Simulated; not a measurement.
**Molecular dynamics, with input and output: GaH$_{5}$O (part 1 of 5)**

- system: GaH$_{5}$O
- method: RKS B3LYP/def2-SVP

It belongs to a series of runs on one base structure; here: dynamics from the highest image of the converged band. Figures and captions count atoms from 1; the log counts them from 0 in places.

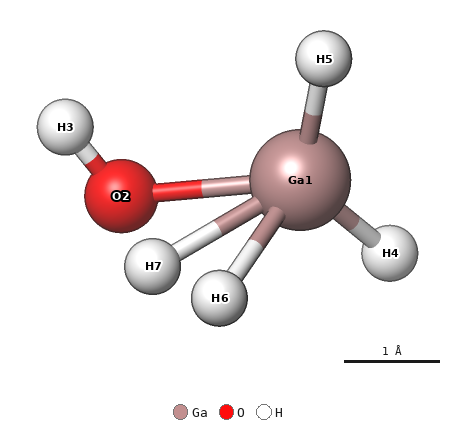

Fig. 1: The starting structure (ball-and-stick view, seen on its broad side; atoms are numbered from 1 in the order of the input). Sticks mark near contacts.

Input
```yaml
crystal:
  periodic: [false, false, false]
  atoms:
    - { symbol: Ga, position_ang: [0.054587, 0.022256, 0.035536] }
    - { symbol: O, position_ang: [-0.069573, 0.24059, 1.998396] }
    - { symbol: H, position_ang: [-0.941116, 0.083091, 2.390891] }
    - { symbol: H, position_ang: [1.50175, -0.383642, -0.37524] }
    - { symbol: H, position_ang: [-1.326449, -0.302975, -0.622392] }
    - { symbol: H, position_ang: [0.062021, 1.8307, 0.437276] }
    - { symbol: H, position_ang: [-0.04212, 1.372581, 1.310432] }
basis:
  gaussian: { orbitals: def2-SVP }
hamiltonian:
  xc: b3lyp
md:
  timestep: 0.5
  n_steps: 200
  ensemble: nve
  temperature: 100.0
  initial_velocities: maxwell_boltzmann
  seed: 5368
```

Hardware: 1 thread of Intel Xeon (Granite Rapids), 32 GiB of memory available, shared host.

Command:
```bash
dft run input.yaml --threads 1 --pin off --max-ram 2048MiB --backend cpu --events-out ev --progress --plain --runs-dir out
```

Log
```
Engine: dft, x86_64-unknown-linux-gnu
Functional definition: B3LYP
  parameter a0 = 0.2
  parameter ax = 0.72
  parameter ac = 0.81
  exchange = (1 - a0 - ax)*slater_x + ax*b88_x + a0*exact_x
  correlation = (1 - ac)*vwn_rpa_c + ac*lyp_c
754 factors; integrals over basis functions are off by at most 4.4e-4 eV
mean field evaluation 1: about -54493.3880 eV, gradient 5.4e1 eV
mean field evaluation 2: about -54473.7310 eV, gradient 1.1e2 eV
mean field evaluation 4: about -54498.2842 eV, gradient 5.9e0 eV
mean field evaluation 8: about -54498.3204 eV, gradient 1.4e-2 eV
mean field -54498.32035494 eV, -2002.7763327559 hartree, gradient 1.5e-5 eV, S^2 0.000000; 0 other end points of the search recorded, 0 dependent functions left out
the calculation of the forces begins
reference -54498.32058343 eV, -2002.7763411526 hartree; 22, 22 occupied and 49, 49 virtual orbitals, 754 factors
md step     0: t =     0.00 fs  T =   100.0 K  F+E_penalty+E_count = -54498.32035494 eV  E_kin = 0.064630 eV  conserved = -54498.25572494 eV  (22 SCF iters)
these checks for a lower state are left out or cut short: starts, cluster_reference, orbital_swaps, neighbouring_geometries, increment
754 factors; integrals over basis functions are off by at most 4.4e-4 eV
mean field evaluation 16: about -54498.3197 eV, gradient 9.4e-4 eV
mean field -54498.31968421 eV, -2002.7763081070 hartree, gradient 3.1e-5 eV, S^2 0.000000; 0 other end points of the search recorded, 0 dependent functions left out
the calculation of the forces begins
reference -54498.31991262 eV, -2002.7763165009 hartree; 22, 22 occupied and 49, 49 virtual orbitals, 754 factors
md step     1: t =     0.50 fs  T =    99.0 K  F+E_penalty+E_count = -54498.31968421 eV  E_kin = 0.063968 eV  conserved = -54498.25571600 eV  (24 SCF iters)
[... from here on the SCF iterations and repeated set-up lines of each step are left out, up to the last step ...]
md step     2: t =     1.00 fs  T =    96.4 K  F+E_penalty+E_count = -54498.31798615 eV  E_kin = 0.062288 eV  conserved = -54498.25569836 eV  (24 SCF iters)
md step     3: t =     1.50 fs  T =    92.6 K  F+E_penalty+E_count = -54498.31552649 eV  E_kin = 0.059850 eV  conserved = -54498.25567609 eV  (24 SCF iters)
md step     4: t =     2.00 fs  T =    88.2 K  F+E_penalty+E_count = -54498.31265163 eV  E_kin = 0.056999 eV  conserved = -54498.25565239 eV  (24 SCF iters)
md step     5: t =     2.50 fs  T =    83.7 K  F+E_penalty+E_count = -54498.30973428 eV  E_kin = 0.054105 eV  conserved = -54498.25562969 eV  (25 SCF iters)
md step     6: t =     3.00 fs  T =    79.7 K  F+E_penalty+E_count = -54498.30713743 eV  E_kin = 0.051529 eV  conserved = -54498.25560840 eV  (25 SCF iters)
md step     7: t =     3.50 fs  T =    76.8 K  F+E_penalty+E_count = -54498.30520481 eV  E_kin = 0.049617 eV  conserved = -54498.25558798 eV  (25 SCF iters)
md step     8: t =     4.00 fs  T =    75.4 K  F+E_penalty+E_count = -54498.30426799 eV  E_kin = 0.048700 eV  conserved = -54498.25556763 eV  (24 SCF iters)
md step     9: t =     4.50 fs  T =    76.0 K  F+E_penalty+E_count = -54498.30465673 eV  E_kin = 0.049110 eV  conserved = -54498.25554712 eV  (24 SCF iters)
md step    10: t =     5.00 fs  T =    79.2 K  F+E_penalty+E_count = -54498.30670089 eV  E_kin = 0.051174 eV  conserved = -54498.25552653 eV  (25 SCF iters)
md step    11: t =     5.50 fs  T =    85.4 K  F+E_penalty+E_count = -54498.31072511 eV  E_kin = 0.055218 eV  conserved = -54498.25550705 eV  (24 SCF iters)
md step    12: t =     6.00 fs  T =    95.2 K  F+E_penalty+E_count = -54498.31703919 eV  E_kin = 0.061551 eV  conserved = -54498.25548821 eV  (25 SCF iters)
md step    13: t =     6.50 fs  T =   109.0 K  F+E_penalty+E_count = -54498.32594322 eV  E_kin = 0.070474 eV  conserved = -54498.25546876 eV  (25 SCF iters)
md step    14: t =     7.00 fs  T =   127.3 K  F+E_penalty+E_count = -54498.33775074 eV  E_kin = 0.082304 eV  conserved = -54498.25544652 eV  (23 SCF iters)
md step    15: t =     7.50 fs  T =   150.7 K  F+E_penalty+E_count = -54498.35282872 eV  E_kin = 0.097409 eV  conserved = -54498.25541991 eV  (23 SCF iters)
md step    16: t =     8.00 fs  T =   179.9 K  F+E_penalty+E_count = -54498.37163237 eV  E_kin = 0.116242 eV  conserved = -54498.25539052 eV  (24 SCF iters)
md step    17: t =     8.50 fs  T =   215.6 K  F+E_penalty+E_count = -54498.39469410 eV  E_kin = 0.139326 eV  conserved = -54498.25536828 eV  (24 SCF iters)
md step    18: t =     9.00 fs  T =   258.6 K  F+E_penalty+E_count = -54498.42250100 eV  E_kin = 0.167125 eV  conserved = -54498.25537596 eV  (22 SCF iters)
md step    19: t =     9.50 fs  T =   309.0 K  F+E_penalty+E_count = -54498.45518932 eV  E_kin = 0.199736 eV  conserved = -54498.25545340 eV  (24 SCF iters)
md step    20: t =    10.00 fs  T =   365.7 K  F+E_penalty+E_count = -54498.49200354 eV  E_kin = 0.236347 eV  conserved = -54498.25565628 eV  (24 SCF iters)
md step    21: t =    10.50 fs  T =   424.8 K  F+E_penalty+E_count = -54498.53056942 eV  E_kin = 0.274535 eV  conserved = -54498.25603407 eV  (23 SCF iters)
md step    22: t =    11.00 fs  T =   479.3 K  F+E_penalty+E_count = -54498.56632060 eV  E_kin = 0.309747 eV  conserved = -54498.25657344 eV  (24 SCF iters)
md step    23: t =    11.50 fs  T =   519.6 K  F+E_penalty+E_count = -54498.59292026 eV  E_kin = 0.335816 eV  conserved = -54498.25710428 eV  (23 SCF iters)
md step    24: t =    12.00 fs  T =   538.0 K  F+E_penalty+E_count = -54498.60493994 eV  E_kin = 0.347691 eV  conserved = -54498.25724901 eV  (22 SCF iters)
md step    25: t =    12.50 fs  T =   536.3 K  F+E_penalty+E_count = -54498.60322353 eV  E_kin = 0.346614 eV  conserved = -54498.25660955 eV  (22 SCF iters)
md step    26: t =    13.00 fs  T =   533.1 K  F+E_penalty+E_count = -54498.59984403 eV  E_kin = 0.344540 eV  conserved = -54498.25530412 eV  (22 SCF iters)
md step    27: t =    13.50 fs  T =   558.5 K  F+E_penalty+E_count = -54498.61525651 eV  E_kin = 0.360944 eV  conserved = -54498.25431215 eV  (22 SCF iters)
md step    28: t =    14.00 fs  T =   633.2 K  F+E_penalty+E_count = -54498.66393651 eV  E_kin = 0.409232 eV  conserved = -54498.25470442 eV  (21 SCF iters)
md step    29: t =    14.50 fs  T =   748.0 K  F+E_penalty+E_count = -54498.73974946 eV  E_kin = 0.483409 eV  conserved = -54498.25634085 eV  (22 SCF iters)
md step    30: t =    15.00 fs  T =   866.9 K  F+E_penalty+E_count = -54498.81823775 eV  E_kin = 0.560262 eV  conserved = -54498.25797580 eV  (24 SCF iters)
md step    31: t =    15.50 fs  T =   952.6 K  F+E_penalty+E_count = -54498.87429517 eV  E_kin = 0.615670 eV  conserved = -54498.25862468 eV  (23 SCF iters)
md step    32: t =    16.00 fs  T =   988.2 K  F+E_penalty+E_count = -54498.89689690 eV  E_kin = 0.638664 eV  conserved = -54498.25823293 eV  (23 SCF iters)
md step    33: t =    16.50 fs  T =   980.3 K  F+E_penalty+E_count = -54498.89083691 eV  E_kin = 0.633559 eV  conserved = -54498.25727806 eV  (23 SCF iters)
md step    34: t =    17.00 fs  T =   949.9 K  F+E_penalty+E_count = -54498.87015541 eV  E_kin = 0.613920 eV  conserved = -54498.25623516 eV  (22 SCF iters)
md step    35: t =    17.50 fs  T =   921.4 K  F+E_penalty+E_count = -54498.85089232 eV  E_kin = 0.595504 eV  conserved = -54498.25538845 eV  (22 SCF iters)
md step    36: t =    18.00 fs  T =   915.3 K  F+E_penalty+E_count = -54498.84641855 eV  E_kin = 0.591556 eV  conserved = -54498.25486304 eV  (22 SCF iters)
md step    37: t =    18.50 fs  T =   944.5 K  F+E_penalty+E_count = -54498.86514868 eV  E_kin = 0.610434 eV  conserved = -54498.25471459 eV  (22 SCF iters)
md step    38: t =    19.00 fs  T =  1012.7 K  F+E_penalty+E_count = -54498.90946498 eV  E_kin = 0.654482 eV  conserved = -54498.25498307 eV  (24 SCF iters)
md step    39: t =    19.50 fs  T =  1113.0 K  F+E_penalty+E_count = -54498.97506054 eV  E_kin = 0.719360 eV  conserved = -54498.25570026 eV  (22 SCF iters)
md step    40: t =    20.00 fs  T =  1228.2 K  F+E_penalty+E_count = -54499.05063914 eV  E_kin = 0.793810 eV  conserved = -54498.25682930 eV  (23 SCF iters)
md step    41: t =    20.50 fs  T =  1331.8 K  F+E_penalty+E_count = -54499.11888646 eV  E_kin = 0.860748 eV  conserved = -54498.25813850 eV  (23 SCF iters)
md step    42: t =    21.00 fs  T =  1395.0 K  F+E_penalty+E_count = -54499.16062766 eV  E_kin = 0.901584 eV  conserved = -54498.25904365 eV  (22 SCF iters)
md step    43: t =    21.50 fs  T =  1400.9 K  F+E_penalty+E_count = -54499.16408778 eV  E_kin = 0.905397 eV  conserved = -54498.25869100 eV  (23 SCF iters)
md step    44: t =    22.00 fs  T =  1362.2 K  F+E_penalty+E_count = -54499.13709355 eV  E_kin = 0.880383 eV  conserved = -54498.25671015 eV  (22 SCF iters)
md step    45: t =    22.50 fs  T =  1325.1 K  F+E_penalty+E_count = -54499.11073095 eV  E_kin = 0.856418 eV  conserved = -54498.25431321 eV  (22 SCF iters)
md step    46: t =    23.00 fs  T =  1340.9 K  F+E_penalty+E_count = -54499.12037679 eV  E_kin = 0.866601 eV  conserved = -54498.25377610 eV  (22 SCF iters)
md step    47: t =    23.50 fs  T =  1420.3 K  F+E_penalty+E_count = -54499.17367917 eV  E_kin = 0.917942 eV  conserved = -54498.25573691 eV  (21 SCF iters)
md step    48: t =    24.00 fs  T =  1522.0 K  F+E_penalty+E_count = -54499.24192689 eV  E_kin = 0.983642 eV  conserved = -54498.25828451 eV  (21 SCF iters)
md step    49: t =    24.50 fs  T =  1589.1 K  F+E_penalty+E_count = -54499.28652184 eV  E_kin = 1.027066 eV  conserved = -54498.25945624 eV  (21 SCF iters)
md step    50: t =    25.00 fs  T =  1591.8 K  F+E_penalty+E_count = -54499.28778423 eV  E_kin = 1.028787 eV  conserved = -54498.25899734 eV  (21 SCF iters)
md step    51: t =    25.50 fs  T =  1536.3 K  F+E_penalty+E_count = -54499.25058582 eV  E_kin = 0.992886 eV  conserved = -54498.25769952 eV  (21 SCF iters)
md step    52: t =    26.00 fs  T =  1450.3 K  F+E_penalty+E_count = -54499.19369364 eV  E_kin = 0.937353 eV  conserved = -54498.25634103 eV  (21 SCF iters)
md step    53: t =    26.50 fs  T =  1365.7 K  F+E_penalty+E_count = -54499.13795078 eV  E_kin = 0.882629 eV  conserved = -54498.25532163 eV  (21 SCF iters)
md step    54: t =    27.00 fs  T =  1307.1 K  F+E_penalty+E_count = -54499.09951610 eV  E_kin = 0.844749 eV  conserved = -54498.25476682 eV  (21 SCF iters)
md step    55: t =    27.50 fs  T =  1288.3 K  F+E_penalty+E_count = -54499.08734504 eV  E_kin = 0.832652 eV  conserved = -54498.25469264 eV  (21 SCF iters)
md step    56: t =    28.00 fs  T =  1311.3 K  F+E_penalty+E_count = -54499.10262257 eV  E_kin = 0.847523 eV  conserved = -54498.25509973 eV  (22 SCF iters)
md step    57: t =    28.50 fs  T =  1365.8 K  F+E_penalty+E_count = -54499.13872715 eV  E_kin = 0.882747 eV  conserved = -54498.25597998 eV  (23 SCF iters)
md step    58: t =    29.00 fs  T =  1430.3 K  F+E_penalty+E_count = -54499.18163261 eV  E_kin = 0.924403 eV  conserved = -54498.25723010 eV  (22 SCF iters)
md step    59: t =    29.50 fs  T =  1475.4 K  F+E_penalty+E_count = -54499.21205198 eV  E_kin = 0.953570 eV  conserved = -54498.25848165 eV  (21 SCF iters)
md step    60: t =    30.00 fs  T =  1474.1 K  F+E_penalty+E_count = -54499.21168870 eV  E_kin = 0.952708 eV  conserved = -54498.25898038 eV  (22 SCF iters)
md step    61: t =    30.50 fs  T =  1418.5 K  F+E_penalty+E_count = -54499.17471013 eV  E_kin = 0.916793 eV  conserved = -54498.25791746 eV  (23 SCF iters)
md step    62: t =    31.00 fs  T =  1335.5 K  F+E_penalty+E_count = -54499.11862443 eV  E_kin = 0.863116 eV  conserved = -54498.25550850 eV  (21 SCF iters)
md step    63: t =    31.50 fs  T =  1277.5 K  F+E_penalty+E_count = -54499.07931293 eV  E_kin = 0.825618 eV  conserved = -54498.25369518 eV  (21 SCF iters)
md step    64: t =    32.00 fs  T =  1281.8 K  F+E_penalty+E_count = -54499.08278419 eV  E_kin = 0.828398 eV  conserved = -54498.25438610 eV  (22 SCF iters)
md step    65: t =    32.50 fs  T =  1334.1 K  F+E_penalty+E_count = -54499.11909343 eV  E_kin = 0.862201 eV  conserved = -54498.25689233 eV  (21 SCF iters)
md step    66: t =    33.00 fs  T =  1381.4 K  F+E_penalty+E_count = -54499.15170714 eV  E_kin = 0.892821 eV  conserved = -54498.25888623 eV  (21 SCF iters)
md step    67: t =    33.50 fs  T =  1378.4 K  F+E_penalty+E_count = -54499.15002491 eV  E_kin = 0.890845 eV  conserved = -54498.25917962 eV  (22 SCF iters)
md step    68: t =    34.00 fs  T =  1314.6 K  F+E_penalty+E_count = -54499.10781294 eV  E_kin = 0.849604 eV  conserved = -54498.25820888 eV  (23 SCF iters)
md step    69: t =    34.50 fs  T =  1209.4 K  F+E_penalty+E_count = -54499.03849155 eV  E_kin = 0.781627 eV  conserved = -54498.25686445 eV  (21 SCF iters)
md step    70: t =    35.00 fs  T =  1093.3 K  F+E_penalty+E_count = -54498.96233703 eV  E_kin = 0.706617 eV  conserved = -54498.25571984 eV  (21 SCF iters)
md step    71: t =    35.50 fs  T =   993.9 K  F+E_penalty+E_count = -54498.89734701 eV  E_kin = 0.642371 eV  conserved = -54498.25497637 eV  (23 SCF iters)
md step    72: t =    36.00 fs  T =   929.7 K  F+E_penalty+E_count = -54498.85552737 eV  E_kin = 0.600872 eV  conserved = -54498.25465517 eV  (23 SCF iters)
md step    73: t =    36.50 fs  T =   908.9 K  F+E_penalty+E_count = -54498.84213817 eV  E_kin = 0.587390 eV  conserved = -54498.25474816 eV  (23 SCF iters)
md step    74: t =    37.00 fs  T =   928.9 K  F+E_penalty+E_count = -54498.85564222 eV  E_kin = 0.600366 eV  conserved = -54498.25527651 eV  (23 SCF iters)
md step    75: t =    37.50 fs  T =   976.7 K  F+E_penalty+E_count = -54498.88750370 eV  E_kin = 0.631254 eV  conserved = -54498.25624947 eV  (23 SCF iters)
md step    76: t =    38.00 fs  T =  1028.8 K  F+E_penalty+E_count = -54498.92244059 eV  E_kin = 0.664901 eV  conserved = -54498.25753959 eV  (23 SCF iters)
md step    77: t =    38.50 fs  T =  1055.7 K  F+E_penalty+E_count = -54498.94100970 eV  E_kin = 0.682309 eV  conserved = -54498.25870105 eV  (22 SCF iters)
md step    78: t =    39.00 fs  T =  1033.7 K  F+E_penalty+E_count = -54498.92701068 eV  E_kin = 0.668102 eV  conserved = -54498.25890893 eV  (22 SCF iters)
md step    79: t =    39.50 fs  T =   962.9 K  F+E_penalty+E_count = -54498.87980774 eV  E_kin = 0.622353 eV  conserved = -54498.25745488 eV  (22 SCF iters)
md step    80: t =    40.00 fs  T =   879.6 K  F+E_penalty+E_count = -54498.82339654 eV  E_kin = 0.568490 eV  conserved = -54498.25490629 eV  (23 SCF iters)
md step    81: t =    40.50 fs  T =   839.8 K  F+E_penalty+E_count = -54498.79622300 eV  E_kin = 0.542789 eV  conserved = -54498.25343426 eV  (22 SCF iters)
md step    82: t =    41.00 fs  T =   874.4 K  F+E_penalty+E_count = -54498.81970334 eV  E_kin = 0.565116 eV  conserved = -54498.25458727 eV  (23 SCF iters)
md step    83: t =    41.50 fs  T =   958.7 K  F+E_penalty+E_count = -54498.87682267 eV  E_kin = 0.619640 eV  conserved = -54498.25718277 eV  (23 SCF iters)
md step    84: t =    42.00 fs  T =  1035.8 K  F+E_penalty+E_count = -54498.92838452 eV  E_kin = 0.669444 eV  conserved = -54498.25894098 eV  (23 SCF iters)
md step    85: t =    42.50 fs  T =  1062.5 K  F+E_penalty+E_count = -54498.94571145 eV  E_kin = 0.686705 eV  conserved = -54498.25900615 eV  (23 SCF iters)
md step    86: t =    43.00 fs  T =  1032.0 K  F+E_penalty+E_count = -54498.92494910 eV  E_kin = 0.666983 eV  conserved = -54498.25796565 eV  (23 SCF iters)
md step    87: t =    43.50 fs  T =   964.5 K  F+E_penalty+E_count = -54498.88005624 eV  E_kin = 0.623383 eV  conserved = -54498.25667348 eV  (23 SCF iters)
md step    88: t =    44.00 fs  T =   889.2 K  F+E_penalty+E_count = -54498.83028580 eV  E_kin = 0.574660 eV  conserved = -54498.25562580 eV  (23 SCF iters)
md step    89: t =    44.50 fs  T =   830.9 K  F+E_penalty+E_count = -54498.79200818 eV  E_kin = 0.537020 eV  conserved = -54498.25498812 eV  (23 SCF iters)
md step    90: t =    45.00 fs  T =   805.7 K  F+E_penalty+E_count = -54498.77549140 eV  E_kin = 0.520710 eV  conserved = -54498.25478185 eV  (23 SCF iters)
md step    91: t =    45.50 fs  T =   818.7 K  F+E_penalty+E_count = -54498.78413038 eV  E_kin = 0.529113 eV  conserved = -54498.25501698 eV  (23 SCF iters)
md step    92: t =    46.00 fs  T =   864.1 K  F+E_penalty+E_count = -54498.81417745 eV  E_kin = 0.558460 eV  conserved = -54498.25571747 eV  (23 SCF iters)
md step    93: t =    46.50 fs  T =   924.9 K  F+E_penalty+E_count = -54498.85457937 eV  E_kin = 0.597733 eV  conserved = -54498.25684640 eV  (23 SCF iters)
md step    94: t =    47.00 fs  T =   974.7 K  F+E_penalty+E_count = -54498.88806296 eV  E_kin = 0.629922 eV  conserved = -54498.25814115 eV  (22 SCF iters)
md step    95: t =    47.50 fs  T =   985.5 K  F+E_penalty+E_count = -54498.89585462 eV  E_kin = 0.636910 eV  conserved = -54498.25894490 eV  (23 SCF iters)
md step    96: t =    48.00 fs  T =   943.2 K  F+E_penalty+E_count = -54498.86798849 eV  E_kin = 0.609614 eV  conserved = -54498.25837458 eV  (23 SCF iters)
md step    97: t =    48.50 fs  T =   865.6 K  F+E_penalty+E_count = -54498.81569114 eV  E_kin = 0.559449 eV  conserved = -54498.25624236 eV  (22 SCF iters)
md step    98: t =    49.00 fs  T =   801.5 K  F+E_penalty+E_count = -54498.77212903 eV  E_kin = 0.518038 eV  conserved = -54498.25409120 eV  (23 SCF iters)
md step    99: t =    49.50 fs  T =   796.6 K  F+E_penalty+E_count = -54498.76896688 eV  E_kin = 0.514854 eV  conserved = -54498.25411269 eV  (23 SCF iters)
md step   100: t =    50.00 fs  T =   850.2 K  F+E_penalty+E_count = -54498.80581993 eV  E_kin = 0.549505 eV  conserved = -54498.25631505 eV  (21 SCF iters)
md step   101: t =    50.50 fs  T =   915.6 K  F+E_penalty+E_count = -54498.85024645 eV  E_kin = 0.591761 eV  conserved = -54498.25848545 eV  (22 SCF iters)
md step   102: t =    51.00 fs  T =   943.1 K  F+E_penalty+E_count = -54498.86861945 eV  E_kin = 0.609556 eV  conserved = -54498.25906303 eV  (21 SCF iters)
md step   103: t =    51.50 fs  T =   915.1 K  F+E_penalty+E_count = -54498.84971617 eV  E_kin = 0.591432 eV  conserved = -54498.25828413 eV  (24 SCF iters)
md step   104: t =    52.00 fs  T =   845.0 K  F+E_penalty+E_count = -54498.80321872 eV  E_kin = 0.546139 eV  conserved = -54498.25707940 eV  (24 SCF iters)
md step   105: t =    52.50 fs  T =   759.1 K  F+E_penalty+E_count = -54498.74667435 eV  E_kin = 0.490612 eV  conserved = -54498.25606200 eV  (22 SCF iters)
md step   106: t =    53.00 fs  T =   681.5 K  F+E_penalty+E_count = -54498.69582134 eV  E_kin = 0.440425 eV  conserved = -54498.25539610 eV  (23 SCF iters)
md step   107: t =    53.50 fs  T =   628.6 K  F+E_penalty+E_count = -54498.66132905 eV  E_kin = 0.406275 eV  conserved = -54498.25505443 eV  (22 SCF iters)
md step   108: t =    54.00 fs  T =   609.1 K  F+E_penalty+E_count = -54498.64869664 eV  E_kin = 0.393673 eV  conserved = -54498.25502404 eV  (23 SCF iters)
md step   109: t =    54.50 fs  T =   623.4 K  F+E_penalty+E_count = -54498.65828238 eV  E_kin = 0.402929 eV  conserved = -54498.25535361 eV  (23 SCF iters)
md step   110: t =    55.00 fs  T =   663.1 K  F+E_penalty+E_count = -54498.68464928 eV  E_kin = 0.428558 eV  conserved = -54498.25609160 eV  (22 SCF iters)
md step   111: t =    55.50 fs  T =   710.1 K  F+E_penalty+E_count = -54498.71611918 eV  E_kin = 0.458956 eV  conserved = -54498.25716353 eV  (23 SCF iters)
md step   112: t =    56.00 fs  T =   739.9 K  F+E_penalty+E_count = -54498.73638880 eV  E_kin = 0.478165 eV  conserved = -54498.25822342 eV  (23 SCF iters)
```

Timing: the B3LYP/def2-SVP dynamics run behind this (7 atoms in its input) took 3.6 min on one thread of Intel Xeon 6975P-C (Granite Rapids). The machine was shared with other jobs. The program was a development build.
